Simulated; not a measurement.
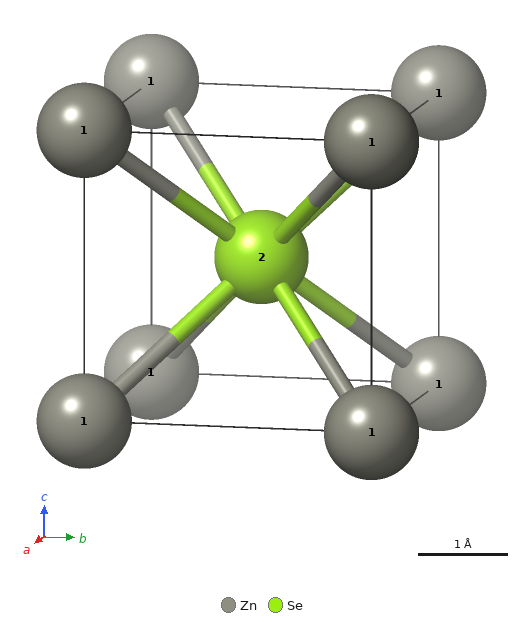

Fig. 1: The input geometry (ball-and-stick view of the cell of the calculation, seen slightly off an axis; atoms are numbered from 1 in the order of the input). Near neighbours in the crystal (not all of them lie inside the picture): Zn has 8 Se at 2.88 Å; Se has 8 Zn at 2.88 Å.

Run report: ZnSe, single-point calculation

- system: ZnSe (Pm-3m, 2 atoms in the cell)
- method: DFT, PBE, plane waves, PAW

The structure was built on a prototype by a generator. The geometry comes from this level: r2SCAN. It belongs to a series of runs on one base structure; here: scf.n_extra_bands = 0.

## Input file
```yaml
crystal:
  lattice:
    - [3.3251530431, 0.0, 0.0]
    - [0.0, 3.3251530431, 0.0]
    - [0.0, 0.0, 3.3251530431]
  atoms:
    - { symbol: Zn, position: [0.0, 0.0, 0.0] }
    - { symbol: Se, position: [0.5, 0.5, 0.5] }
kpoints:
  mp_grid: { grid: [6, 6, 6] }
hamiltonian:
  xc: pbe
scf:
  occupations: { method: fermi_dirac, width: 0.02 }
  n_extra_bands: 0
output:
  forces: true
  stress: true
  eigenvalues: true
```

Run on 4 threads of Arm Neoverse V1, 24 GiB of memory available, shared host.

Launched with:
```bash
dft run input.yaml --threads 4 --pin off --max-ram 3686MiB --backend cpu --events-out ev --progress --plain --runs-dir out
```

## Log
```
Error: inconsistent input (scf.n_extra_bands, scf.occupations.method): n_bands = 14 leaves no empty band above the 14 bands per channel that the deck's 28 electrons occupy, and the occupations search for the Fermi level (a smearing at a finite width, or tetrahedra): a level found among occupied bands alone can fill a metal as an insulator; raise scf.n_extra_bands until at least 15 bands are solved (omitted, it auto-derives to 18) (see scf.n_extra_bands in the input reference)
```

## What the run reported

```json
{"quantity": "outcome", "value": "refused by the program"}
{"quantity": "space group (tolerance 0.01 Å)", "value": "Pm-3m (221)"}
```

## Diagnosis

Settings chosen away from the usual ones: scf.n_extra_bands = 0. The program refused the input: “inconsistent input (scf.n_extra_bands, scf.occupations.method): n_bands = 14 leaves no empty band above the 14 bands per channel that the deck's 28 electrons occupy, and the occupations search for the Fermi level (a smearing at a finite width, or tetrahedra): a level found among occupied bands alone can fill a metal as an insulator …”

Run time: the run behind this (2 atoms in its input) lasted 0.04 s of wall time on 4 threads of Arm Neoverse V1. The machine was shared, and the program was a development build.
